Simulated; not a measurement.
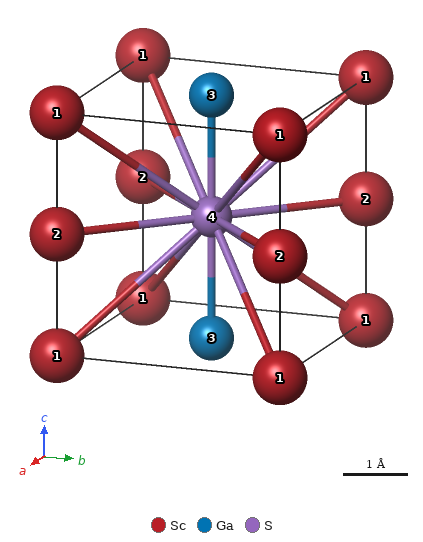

Fig. 1: The structure as given in the input (ball-and-stick view of the cell of the calculation, seen slightly off an axis; atoms are numbered from 1 in the order of the input). An atom can appear more than once, as a periodic image.

## Geometry relaxation, with input and output: Sc$_{2}$GaS (part 1 of 2)

System: Sc$_{2}$GaS (P4/mmm, 4 atoms in the cell).
Method: DFT PBE, scalar-relativistic, plane waves, PAW, no spin polarisation.

The structure was made by a generator, so it may or may not be a known phase. Figures and captions count atoms from 1; the log counts them from 0 in places.

Log
```
Engine: dft, x86_64-unknown-linux-gnu
Pseudopotentials: kind: paw
Pseudopotential: Sc, paw, valence charge 11, recommended cutoff 420 eV (normal), Sc.paw
Pseudopotential: Ga, paw, valence charge 13, recommended cutoff 420 eV (normal), Ga.paw
Pseudopotential: S, paw, valence charge 6, recommended cutoff 420 eV (normal), S.paw
Functional definition: PBE
  parameter kappa = 0.804
  parameter beta = 0.06672455060314922
  exchange = pbe_x(kappa = kappa, mu = beta*pi^2/3)
  correlation = pbe_c(beta = beta)
Crystal: 4 atoms, lattice volume = 56.145 Å³
Basis set: ecut = 420 eV, 1077 PW (Γ), exchange–correlation on 54×54×54 points (8 copies of the dense FFT grid, shifted against one another)
Bands: 25, of which v1, the nominal top of the filled ones, is band 21 counted from 1 (20 counted from 0)
Symmetry: 16 space group operations
Space group: P4/mmm (ITA 123), of the structure as read, at distance tolerance 3.8e-5 Å
k-points: 18 of 64
Non-local potential: Sc, projectors of the file, l = 0: 3, l = 1: 2, l = 2: 3, l = 3: 1
Non-local potential: Ga, projectors of the file, l = 0: 2, l = 1: 2, l = 2: 3, l = 3: 1
Non-local potential: S, projectors of the file, l = 0: 2, l = 1: 2, l = 2: 2
PAW form: soft (Blöchl's): semilocal exchange-correlation on the pseudo side does not see the compensation charge
PAW one-centre angular grid: Sc, 590 points (default); XC on 64 Gauss nodes
PAW one-centre angular grid: Ga, 590 points (default); XC on 64 Gauss nodes
PAW one-centre angular grid: S, 110 points (default); XC on 64 Gauss nodes
Initial density: superposition of atomic densities (neutral atoms: chi_scale 0, normalization atom), corrected by the library's trained network
Initial wavefunctions: pseudopotential atomic-orbital guess
Functional: x = pbe(κ = 0.804, μ = 0.2195149727645171), c = pbe(β = 0.06672455060314922)
SCF iter   1: F=—  HF=-8950.228828 eV  |F-HF|=—  |Δ(HF+E_count)|=         —  Δρ=2.08e-2  dr2=2.94e-1  ethr=1.77e-3  ⟨swp⟩=5.2  Hψ=1986  notcnv=0
preconditioner: auto → Resta (q_TF=auto, 2.589 Å⁻¹)  ε∞=4.3  [insulator: Δε(μ)=0.129 eV  Ē_g=16.375 eV  σ=0.100 eV  W_gap=0.63  n_scr=18 (ndim 8)  ℏωp=29.5 eV  f_vac=0.000  D(μ)=2.40/eV (n_scr^D=18)  ε∞_Penn≈4.3]
SCF iter   2: F=—  HF=-8950.174368 eV  |F-HF|=—  |Δ(HF+E_count)|=   5.45e-2  Δρ=9.61e-3  dr2=2.51e-2  ethr=7.16e-4  ⟨swp⟩=2.4  Hψ=891  notcnv=0  defer=8
preconditioner: auto → Kerker (q_TF=auto, 2.589 Å⁻¹)  [metal: Δε(μ)=0.027 eV  Ē_g=16.408 eV  σ=0.100 eV  W_gap=0.15  n_scr=18 (ndim 8)  ℏωp=29.5 eV  f_vac=0.000  D(μ)=3.26/eV (n_scr^D=28)]
SCF iter   3: F=—  HF=-8950.172632 eV  |F-HF|=—  |Δ(HF+E_count)|=   1.74e-3  Δρ=5.07e-3  dr2=5.74e-3  ethr=6.11e-5  ⟨swp⟩=2.1  Hψ=791  notcnv=0  defer=8
SCF iter   4: F=—  HF=-8950.173393 eV  |F-HF|=—  |Δ(HF+E_count)|=   7.61e-4  Δρ=9.13e-4  dr2=2.36e-4  ethr=1.40e-5  ⟨swp⟩=2.3  Hψ=704  notcnv=0  defer=8
SCF iter   5: F=—  HF=-8950.173434 eV  |F-HF|=—  |Δ(HF+E_count)|=   4.13e-5  Δρ=2.93e-4  dr2=5.01e-5  ethr=5.75e-7  ⟨swp⟩=2.3  Hψ=698  notcnv=0  defer=8
SCF iter   6: F=—  HF=-8950.173281 eV  |F-HF|=—  |Δ(HF+E_count)|=   1.53e-4  Δρ=1.47e-4  dr2=1.26e-5  ethr=1.22e-7  ⟨swp⟩=2.0  Hψ=782  notcnv=0  defer=8
SCF iter   7: F=—  HF=-8950.173281 eV  |F-HF|=—  |Δ(HF+E_count)|=   1.62e-7  Δρ=3.95e-5  dr2=1.36e-6  ethr=3.07e-8  ⟨swp⟩=2.1  Hψ=613  notcnv=0  defer=8
SCF iter   8: F=-8950.173281 eV  HF=-8950.173281 eV  |F-HF|=2.32e-8  |Δ(HF+E_count)|=   8.99e-8  Δρ=1.00e-5  dr2=7.19e-8  ethr=2.44e-10  ⟨swp⟩=4.5  Hψ=1822  notcnv=0
SCF 1 converged in 8 iterations: F = -8950.173281 eV  dr2 = 7.19e-8
  greatest PAW one-centre occupation: 1.003 electrons in one spin orbital (limit 2), on the Sc atom at site 0 (counted from 0), in its partial waves of l = 1
relax step   1: F+E_penalty+E_count = -8950.17328140 eV  Δ(F+E_penalty+E_count) = +0.000e0 eV  max|allowed force component| = 1.952e-29 eV/Å  Δτ_max = 0.0000 Å  P = +60.909 GPa  Ω = 56.145 Å³  (8 SCF iters, dr2 threshold 1.00e-7 eV, accepted)
Crystal: 4 atoms, lattice volume = 59.596 Å³
Basis set: ecut = 420 eV, 1173 PW (Γ), exchange–correlation on 54×54×54 points (8 copies of the dense FFT grid, shifted against one another)
Initial density: handed on by an earlier stage of this run
Initial wavefunctions: those handed on with the density
iter 1 solved again at ethr=1.87e-3 eV; its pass at ethr=3.10e-3 eV (dr2=7.67e-1 eV) is discarded
SCF iter   1: F=—  HF=-8952.602641 eV  |F-HF|=—  |Δ(HF+E_count)|=         —  Δρ=2.40e-2  dr2=7.73e-1  ethr=1.87e-3  ⟨swp⟩=1.0  Hψ=2552  notcnv=0
preconditioner: auto → Kerker (q_TF=auto, 2.563 Å⁻¹)  [metal: Δε(μ)=0.095 eV  Ē_g=16.423 eV  σ=0.100 eV  W_gap=0.46  n_scr=18 (ndim 8)  ℏωp=28.7 eV  f_vac=0.000  D(μ)=2.36/eV (n_scr^D=18)]
SCF iter   2: F=—  HF=-8952.450673 eV  |F-HF|=—  |Δ(HF+E_count)|=   1.52e-1  Δρ=9.43e-3  dr2=1.22e-1  ethr=1.87e-3  ⟨swp⟩=2.2  Hψ=587  notcnv=0
SCF iter   3: F=—  HF=-8952.418736 eV  |F-HF|=—  |Δ(HF+E_count)|=   3.19e-2  Δρ=4.20e-3  dr2=1.08e-2  ethr=2.99e-4  ⟨swp⟩=2.0  Hψ=823  notcnv=0
SCF iter   4: F=—  HF=-8952.415660 eV  |F-HF|=—  |Δ(HF+E_count)|=   3.08e-3  Δρ=1.83e-3  dr2=1.53e-3  ethr=2.64e-5  ⟨swp⟩=2.0  Hψ=702  notcnv=0
SCF iter   5: F=—  HF=-8952.415326 eV  |F-HF|=—  |Δ(HF+E_count)|=   3.35e-4  Δρ=5.90e-4  dr2=2.70e-4  ethr=3.72e-6  ⟨swp⟩=2.1  Hψ=744  notcnv=0
SCF iter   6: F=—  HF=-8952.415215 eV  |F-HF|=—  |Δ(HF+E_count)|=   1.11e-4  Δρ=3.01e-4  dr2=5.83e-5  ethr=6.58e-7  ⟨swp⟩=2.0  Hψ=724  notcnv=0
SCF iter   7: F=—  HF=-8952.415204 eV  |F-HF|=—  |Δ(HF+E_count)|=   1.12e-5  Δρ=8.02e-5  dr2=7.10e-6  ethr=1.42e-7  ⟨swp⟩=2.0  Hψ=729  notcnv=0
SCF iter   8: F=—  HF=-8952.415204 eV  |F-HF|=—  |Δ(HF+E_count)|=   1.23e-7  Δρ=2.25e-5  dr2=3.61e-7  ethr=9.76e-10  ⟨swp⟩=3.8  Hψ=1998  notcnv=0
SCF iter   9: F=-8952.415204 eV  HF=-8952.415204 eV  |F-HF|=1.03e-8  |Δ(HF+E_count)|=   9.94e-8  Δρ=6.42e-6  dr2=2.44e-8  ethr=8.81e-10  ⟨swp⟩=5.5  Hψ=1875  notcnv=0
SCF 2 converged in 9 iterations: F = -8952.415204 eV  dr2 = 2.44e-8
[... from here on the iterations of each SCF are left out, up to the last one ...]
relax step   2: F+E_penalty+E_count = -8952.41520396 eV  Δ(F+E_penalty+E_count) = -2.242e0 eV  max|allowed force component| = 7.573e-29 eV/Å  Δτ_max = 0.0000 Å  P = +41.779 GPa  Ω = 59.596 Å³  energy of the carried Pulay correction = -1.427e-3 eV  (9 SCF iters, dr2 threshold 4.00e-7 eV, accepted)
Crystal: 4 atoms, lattice volume = 63.214 Å³
Basis set: ecut = 420 eV, 1223 PW (Γ), exchange–correlation on 54×54×54 points (8 copies of the dense FFT grid, shifted against one another)
preconditioner: auto → Kerker (q_TF=auto, 2.538 Å⁻¹)  [metal: Δε(μ)=0.028 eV  Ē_g=11.008 eV  σ=0.100 eV  W_gap=0.16  n_scr=18 (ndim 8)  ℏωp=23.4 eV  f_vac=0.000  D(μ)=3.48/eV (n_scr^D=28)]
SCF 3 converged in 9 iterations: F = -8953.932112 eV  dr2 = 3.67e-8
relax step   3: F+E_penalty+E_count = -8953.93211159 eV  Δ(F+E_penalty+E_count) = -1.517e0 eV  max|allowed force component| = 2.367e-30 eV/Å  Δτ_max = 0.0000 Å  P = +27.512 GPa  Ω = 63.214 Å³  energy of the carried Pulay correction = -2.839e-3 eV  (9 SCF iters, dr2 threshold 4.00e-7 eV, accepted)
Crystal: 4 atoms, lattice volume = 66.482 Å³
Basis set: ecut = 420 eV, 1311 PW (Γ), exchange–correlation on 54×54×54 points (8 copies of the dense FFT grid, shifted against one another)
preconditioner: auto → Kerker (q_TF=auto, 2.517 Å⁻¹)  [metal: Δε(μ)=0.054 eV  Ē_g=10.623 eV  σ=0.100 eV  W_gap=0.28  n_scr=18 (ndim 8)  ℏωp=22.8 eV  f_vac=0.000  D(μ)=4.17/eV (n_scr^D=40)]
SCF 4 converged in 8 iterations: F = -8954.975982 eV  dr2 = 2.31e-7
relax step   4: F+E_penalty+E_count = -8954.97598236 eV  Δ(F+E_penalty+E_count) = -1.044e0 eV  max|allowed force component| = 2.662e-30 eV/Å  Δτ_max = 0.0000 Å  P = +19.601 GPa  Ω = 66.482 Å³  energy of the carried Pulay correction = -4.073e-3 eV  (8 SCF iters, dr2 threshold 4.00e-7 eV, accepted)
Crystal: 4 atoms, lattice volume = 69.362 Å³
Basis set: ecut = 420 eV, 1343 PW (Γ), exchange–correlation on 54×54×54 points (8 copies of the dense FFT grid, shifted against one another)
preconditioner: auto → Kerker (q_TF=auto, 2.499 Å⁻¹)  [metal: Δε(μ)=0.014 eV  Ē_g=10.491 eV  σ=0.100 eV  W_gap=0.08  n_scr=18 (ndim 8)  ℏωp=22.3 eV  f_vac=0.000  D(μ)=7.50/eV (n_scr^D=98)]
SCF 5 converged in 8 iterations: F = -8955.744862 eV  dr2 = 1.09e-7
relax step   5: F+E_penalty+E_count = -8955.74486153 eV  Δ(F+E_penalty+E_count) = -7.689e-1 eV  max|allowed force component| = 2.662e-30 eV/Å  Δτ_max = 0.0000 Å  P = +15.001 GPa  Ω = 69.362 Å³  energy of the carried Pulay correction = -5.137e-3 eV  (8 SCF iters, dr2 threshold 4.00e-7 eV, accepted)
Crystal: 4 atoms, lattice volume = 72.689 Å³
Basis set: ecut = 420 eV, 1441 PW (Γ), exchange–correlation on 54×54×54 points (8 copies of the dense FFT grid, shifted against one another)
preconditioner: auto → Kerker (q_TF=auto, 2.480 Å⁻¹)  [metal: Δε(μ)=0.031 eV  Ē_g=10.330 eV  σ=0.100 eV  W_gap=0.17  n_scr=18 (ndim 8)  ℏωp=21.8 eV  f_vac=0.000  D(μ)=8.90/eV (n_scr^D=126)]
SCF 6 converged in 8 iterations: F = -8956.408116 eV  dr2 = 2.06e-7
relax step   6: F+E_penalty+E_count = -8956.40811574 eV  Δ(F+E_penalty+E_count) = -6.633e-1 eV  max|allowed force component| = 3.451e-31 eV/Å  Δτ_max = 0.0000 Å  P = +12.018 GPa  Ω = 72.689 Å³  energy of the carried Pulay correction = -6.294e-3 eV  (8 SCF iters, dr2 threshold 4.00e-7 eV, accepted)
Crystal: 4 atoms, lattice volume = 75.254 Å³
Basis set: ecut = 420 eV, 1497 PW (Γ), exchange–correlation on 54×54×54 points (8 copies of the dense FFT grid, shifted against one another)
preconditioner: auto → Kerker (q_TF=auto, 2.466 Å⁻¹)  [metal: Δε(μ)=0.029 eV  Ē_g=10.128 eV  σ=0.100 eV  W_gap=0.16  n_scr=20 (ndim 8)  ℏωp=21.4 eV  f_vac=0.000  D(μ)=6.23/eV (n_scr^D=82)]
SCF 7 converged in 8 iterations: F = -8956.969696 eV  dr2 = 1.55e-7
relax step   7: F+E_penalty+E_count = -8956.96969646 eV  Δ(F+E_penalty+E_count) = -5.616e-1 eV  max|allowed force component| = 3.597e-28 eV/Å  Δτ_max = 0.0000 Å  P = +8.229 GPa  Ω = 75.254 Å³  energy of the carried Pulay correction = -7.192e-3 eV  (8 SCF iters, dr2 threshold 4.00e-7 eV, accepted)
Crystal: 4 atoms, lattice volume = 77.203 Å³
Basis set: ecut = 420 eV, 1481 PW (Γ), exchange–correlation on 54×54×54 points (8 copies of the dense FFT grid, shifted against one another)
preconditioner: auto → Kerker (q_TF=auto, 2.455 Å⁻¹)  [metal: Δε(μ)=0.010 eV  Ē_g=9.970 eV  σ=0.100 eV  W_gap=0.06  n_scr=20 (ndim 8)  ℏωp=21.1 eV  f_vac=0.000  D(μ)=6.17/eV (n_scr^D=66)]
SCF 8 converged in 8 iterations: F = -8957.324172 eV  dr2 = 6.04e-8
relax step   8: F+E_penalty+E_count = -8957.32417180 eV  Δ(F+E_penalty+E_count) = -3.545e-1 eV  max|allowed force component| = 2.551e-30 eV/Å  Δτ_max = 0.0000 Å  P = +3.874 GPa  Ω = 77.203 Å³  energy of the carried Pulay correction = -7.897e-3 eV  (8 SCF iters, dr2 threshold 4.00e-7 eV, accepted)
Crystal: 4 atoms, lattice volume = 78.827 Å³
Basis set: ecut = 420 eV, 1515 PW (Γ), exchange–correlation on 54×54×54 points (8 copies of the dense FFT grid, shifted against one another)
preconditioner: auto → Kerker (q_TF=auto, 2.447 Å⁻¹)  [metal: Δε(μ)=0.025 eV  Ē_g=9.904 eV  σ=0.100 eV  W_gap=0.14  n_scr=20 (ndim 8)  ℏωp=20.9 eV  f_vac=0.000  D(μ)=6.14/eV (n_scr^D=66)]
the search or the solves at the SCF's close seem to have found levels that the self-consistency loop had missed (the run counts 3). By its estimate they hold under 1e-12 electrons; where the run keeps them, the occupations were computed again with them
SCF 9 converged in 7 iterations: F = -8957.442648 eV  dr2 = 3.40e-7
relax step   9: F+E_penalty+E_count = -8957.44264824 eV  Δ(F+E_penalty+E_count) = -1.185e-1 eV  max|allowed force component| = 2.441e-30 eV/Å  Δτ_max = 0.0000 Å  P = +0.117 GPa  Ω = 78.827 Å³  energy of the carried Pulay correction = -8.490e-3 eV  (7 SCF iters, dr2 threshold 4.00e-7 eV, accepted)
Crystal: 4 atoms, lattice volume = 78.864 Å³
Basis set: ecut = 420 eV, 1507 PW (Γ), exchange–correlation on 54×54×54 points (8 copies of the dense FFT grid, shifted against one another)
preconditioner: auto → Kerker (q_TF=auto, 2.446 Å⁻¹)  [metal: Δε(μ)=0.034 eV  Ē_g=9.840 eV  σ=0.100 eV  W_gap=0.19  n_scr=20 (ndim 8)  ℏωp=20.9 eV  f_vac=0.000  D(μ)=5.43/eV (n_scr^D=58)]
SCF 10 converged in 7 iterations: F = -8957.444617 eV  dr2 = 2.61e-8
relax step  10: F+E_penalty+E_count = -8957.44461739 eV  Δ(F+E_penalty+E_count) = -1.969e-3 eV  max|allowed force component| = 5.916e-30 eV/Å  Δτ_max = 0.0000 Å  P = -0.205 GPa  Ω = 78.864 Å³  energy of the carried Pulay correction = -8.520e-3 eV  (7 SCF iters, dr2 threshold 4.00e-7 eV, accepted)
Basis set: ecut = 420 eV, 1507 PW (Γ), exchange–correlation on 54×54×80 points (8 copies of the dense FFT grid, shifted against one another)
Initial wavefunctions: pseudopotential atomic-orbital guess (no wavefunctions were taken with the density)
preconditioner: auto → Kerker (q_TF=auto, 2.446 Å⁻¹)  [metal: Δε(μ)=0.068 eV  Ē_g=9.826 eV  σ=0.100 eV  W_gap=0.37  n_scr=20 (ndim 8)  ℏωp=20.9 eV  f_vac=0.000  D(μ)=4.80/eV (n_scr^D=44)]
SCF 11 converged in 9 iterations: F = -8957.993765 eV  dr2 = 1.93e-9
relax step  11: F+E_penalty+E_count = -8957.99376543 eV  Δ(F+E_penalty+E_count) = -5.491e-1 eV  max|allowed force component| = 5.522e-30 eV/Å  Δτ_max = 0.0000 Å  P = +6.820 GPa  Ω = 78.864 Å³  stress off target by 1.75e1 GPa  SCF on the basis re-selected at this cell (its energy is not comparable with the rows above)  (9 SCF iters)
basis re-selected at this cell: Δ(F+E_penalty+E_count) = -5.491e-1 eV, ΔP = +7.025 GPa vs the last step (what re-selecting the basis moved, of the pressure what is left beyond the Pulay correction that the steps carried, after the strain that the cell walked since its last selection, with what the two solves' SCF thresholds leave and, on support functions, any second-order correction that the steps lacked; it is no measure of the basis error at this ecutwfc). The dense FFT grid was sized anew with the basis: this SCF ran on 27×27×40 points, the steps before it on 27×27×27, so part of this shift can come from that change (see relax.cell in the input reference). This SCF's stress stands 1.75e1 GPa from its target on what of the cell is left free (relax.cell.stress_tol is 4.00e-1 GPa) and its largest allowed force component is 5.52e-30 eV/Å (relax.f_tol is 4.00e-2 eV/Å): not within both, so this SCF does not close the relaxation
Crystal: 4 atoms, lattice volume = 81.698 Å³
Basis set: ecut = 420 eV, 1563 PW (Γ), exchange–correlation on 54×54×80 points (8 copies of the dense FFT grid, shifted against one another)
preconditioner: auto → Kerker (q_TF=auto, 2.432 Å⁻¹)  [metal: Δε(μ)=0.022 eV  Ē_g=9.829 eV  σ=0.100 eV  W_gap=0.12  n_scr=20 (ndim 8)  ℏωp=20.5 eV  f_vac=0.000  D(μ)=5.51/eV (n_scr^D=50)]
SCF 12 converged in 8 iterations: F = -8958.245072 eV  dr2 = 2.24e-8
relax step  12: F+E_penalty+E_count = -8958.24507247 eV  Δ(F+E_penalty+E_count) = -2.513e-1 eV  max|allowed force component| = 2.780e-28 eV/Å  Δτ_max = 0.0000 Å  P = +4.515 GPa  Ω = 81.698 Å³  energy of the carried Pulay correction = -5.065e-4 eV  (8 SCF iters, dr2 threshold 4.00e-7 eV, accepted)
Crystal: 4 atoms, lattice volume = 85.132 Å³
Basis set: ecut = 420 eV, 1667 PW (Γ), exchange–correlation on 54×54×80 points (8 copies of the dense FFT grid, shifted against one another)
preconditioner: auto → Kerker (q_TF=auto, 2.415 Å⁻¹)  [metal: Δε(μ)=0.020 eV  Ē_g=9.677 eV  σ=0.100 eV  W_gap=0.11  n_scr=20 (ndim 8)  ℏωp=20.1 eV  f_vac=0.000  D(μ)=5.07/eV (n_scr^D=46)]
SCF 13 converged in 7 iterations: F = -8958.401088 eV  dr2 = 2.71e-7
relax step  13: F+E_penalty+E_count = -8958.40108781 eV  Δ(F+E_penalty+E_count) = -1.560e-1 eV  max|allowed force component| = 2.514e-30 eV/Å  Δτ_max = 0.0000 Å  P = +2.338 GPa  Ω = 85.132 Å³  energy of the carried Pulay correction = -1.202e-3 eV  (7 SCF iters, dr2 threshold 4.00e-7 eV, accepted)
Crystal: 4 atoms, lattice volume = 87.443 Å³
Basis set: ecut = 420 eV, 1693 PW (Γ), exchange–correlation on 54×54×80 points (8 copies of the dense FFT grid, shifted against one another)
preconditioner: auto → Kerker (q_TF=auto, 2.405 Å⁻¹)  [metal: Δε(μ)=0.021 eV  Ē_g=9.635 eV  σ=0.100 eV  W_gap=0.12  n_scr=20 (ndim 8)  ℏωp=19.9 eV  f_vac=0.000  D(μ)=4.47/eV (n_scr^D=36)]
SCF 14 converged in 7 iterations: F = -8958.486622 eV  dr2 = 2.21e-7
relax step  14: F+E_penalty+E_count = -8958.48662224 eV  Δ(F+E_penalty+E_count) = -8.553e-2 eV  max|allowed force component| = 2.603e-29 eV/Å  Δτ_max = 0.0000 Å  P = +1.511 GPa  Ω = 87.443 Å³  energy of the carried Pulay correction = -1.724e-3 eV  (7 SCF iters, dr2 threshold 4.00e-7 eV, accepted)
Crystal: 4 atoms, lattice volume = 90.882 Å³
Basis set: ecut = 420 eV, 1781 PW (Γ), exchange–correlation on 54×54×80 points (8 copies of the dense FFT grid, shifted against one another)
preconditioner: auto → Kerker (q_TF=auto, 2.389 Å⁻¹)  [metal: Δε(μ)=0.036 eV  Ē_g=9.486 eV  σ=0.100 eV  W_gap=0.20  n_scr=20 (ndim 8)  ℏωp=19.5 eV  f_vac=0.000  D(μ)=4.02/eV (n_scr^D=36)]
SCF 15 converged in 7 iterations: F = -8958.516682 eV  dr2 = 2.91e-7
relax step  15: F+E_penalty+E_count = -8958.51668155 eV  Δ(F+E_penalty+E_count) = -3.006e-2 eV  max|allowed force component| = 4.061e-28 eV/Å  Δτ_max = 0.0000 Å  P = -0.062 GPa  Ω = 90.882 Å³  energy of the carried Pulay correction = -2.583e-3 eV  (7 SCF iters, dr2 threshold 4.00e-7 eV, accepted)
Basis set: ecut = 420 eV, 1781 PW (Γ), exchange–correlation on 54×54×90 points (8 copies of the dense FFT grid, shifted against one another)
preconditioner: auto → Kerker (q_TF=auto, 2.389 Å⁻¹)  [metal: Δε(μ)=0.037 eV  Ē_g=9.435 eV  σ=0.100 eV  W_gap=0.21  n_scr=20 (ndim 8)  ℏωp=19.5 eV  f_vac=0.000  D(μ)=3.70/eV (n_scr^D=36)]
SCF 16 converged in 7 iterations: F = -8958.521862 eV  dr2 = 2.97e-10
relax step  16: F+E_penalty+E_count = -8958.52186217 eV  Δ(F+E_penalty+E_count) = -5.181e-3 eV  max|allowed force component| = 4.492e-28 eV/Å  Δτ_max = 0.0000 Å  P = +0.017 GPa  Ω = 90.882 Å³  stress off target by 5.36e-1 GPa  SCF on the basis re-selected at this cell (its energy is not comparable with the rows above)  (7 SCF iters)
basis re-selected at this cell: Δ(F+E_penalty+E_count) = -5.181e-3 eV, ΔP = +0.079 GPa vs the last step (what re-selecting the basis moved, of the pressure what is left beyond the Pulay correction that the steps carried, after the strain that the cell walked since its last selection, with what the two solves' SCF thresholds leave and, on support functions, any second-order correction that the steps lacked; it is no measure of the basis error at this ecutwfc). The dense FFT grid was sized anew with the basis: this SCF ran on 27×27×45 points, the steps before it on 27×27×40, so part of this shift can come from that change (see relax.cell in the input reference). This SCF's stress stands 5.36e-1 GPa from its target on what of the cell is left free (relax.cell.stress_tol is 4.00e-1 GPa) and its largest allowed force component is 4.49e-28 eV/Å (relax.f_tol is 4.00e-2 eV/Å): not within both, so this SCF does not close the relaxation
Crystal: 4 atoms, lattice volume = 91.211 Å³
preconditioner: auto → Kerker (q_TF=auto, 2.388 Å⁻¹)  [metal: Δε(μ)=0.031 eV  Ē_g=9.438 eV  σ=0.100 eV  W_gap=0.17  n_scr=20 (ndim 8)  ℏωp=19.4 eV  f_vac=0.000  D(μ)=3.92/eV (n_scr^D=36)]
SCF 17 converged in 6 iterations: F = -8958.523154 eV  dr2 = 1.53e-7
relax step  17: F+E_penalty+E_count = -8958.52315384 eV  Δ(F+E_penalty+E_count) = -1.292e-3 eV  max|allowed force component| = 7.198e-30 eV/Å  Δτ_max = 0.0000 Å  P = +0.032 GPa  Ω = 91.211 Å³  energy of the carried Pulay correction = -4.926e-5 eV  (6 SCF iters, dr2 threshold 4.00e-7 eV, accepted)
iter 1 solved again at ethr=1.86e-8 eV; its pass at ethr=3.10e-3 eV (dr2=7.62e-6 eV) is discarded
SCF iter   1: F=—  HF=-8958.523247 eV  |F-HF|=—  |Δ(HF+E_count)|=         —  Δρ=1.43e-4  dr2=5.26e-7  ethr=1.86e-8  ⟨swp⟩=3.3  Hψ=3053  notcnv=0
preconditioner: auto → Kerker (q_TF=auto, 2.388 Å⁻¹)  [metal: Δε(μ)=0.036 eV  Ē_g=9.425 eV  σ=0.100 eV  W_gap=0.20  n_scr=20 (ndim 8)  ℏωp=19.4 eV  f_vac=0.000  D(μ)=3.77/eV (n_scr^D=36)]
SCF iter   2: F=—  HF=-8958.523165 eV  |F-HF|=—  |Δ(HF+E_count)|=   8.22e-5  Δρ=7.28e-5  dr2=1.84e-7  ethr=1.28e-9  ⟨swp⟩=1.2  Hψ=467  notcnv=0
SCF iter   3: F=—  HF=-8958.523210 eV  |F-HF|=—  |Δ(HF+E_count)|=   4.47e-5  Δρ=3.59e-6  dr2=2.11e-8  ethr=4.48e-10  ⟨swp⟩=2.0  Hψ=604  notcnv=0
SCF iter   4: F=—  HF=-8958.523210 eV  |F-HF|=—  |Δ(HF+E_count)|=   7.89e-8  Δρ=3.54e-6  dr2=8.98e-9  ethr=5.15e-11  ⟨swp⟩=2.0  Hψ=642  notcnv=0
iter 5 did not close the SCF: its close was put off for the readings that it lacked (scf_convergence_deferred on its scf_iter line)
SCF iter   5: F=-8958.523210 eV  HF=-8958.523210 eV  |F-HF|=2.19e-9  |Δ(HF+E_count)|=   7.33e-8  Δρ=9.52e-7  dr2=1.78e-9  ethr=2.19e-11  ⟨swp⟩=2.8  Hψ=679  notcnv=0
SCF iter   6: F=-8958.523210 eV  HF=-8958.523210 eV  |F-HF|=8.91e-11  |Δ(HF+E_count)|=   3.22e-9  Δρ=2.48e-7  dr2=1.44e-10  ethr=4.33e-12  ⟨swp⟩=2.4  Hψ=1404  notcnv=0
SCF 18 converged in 6 iterations: F = -8958.523210 eV  dr2 = 1.44e-10
relax step  18: F+E_penalty+E_count = -8958.52321001 eV  Δ(F+E_penalty+E_count) = -5.618e-5 eV  max|allowed force component| = 2.564e-30 eV/Å  Δτ_max = 0.0000 Å  P = +0.032 GPa  Ω = 91.211 Å³  stress off target by 1.08e-1 GPa  SCF on the basis re-selected at this cell (its energy is not comparable with the rows above)  (6 SCF iters)
```

Time and hardware: a run of the PBE cell relaxation behind this (4 atoms in its input) took 75 s on one thread of Intel Xeon Platinum 8175M (Skylake/Cascade Lake), with a peak memory of 0.45 GiB. Command: `dft run input.yaml --threads 1 --pin off --max-ram 2560MiB --backend cpu --events-out ev --progress --plain --runs-dir out`. The host was shared, so the time is rough. The program was a development build.
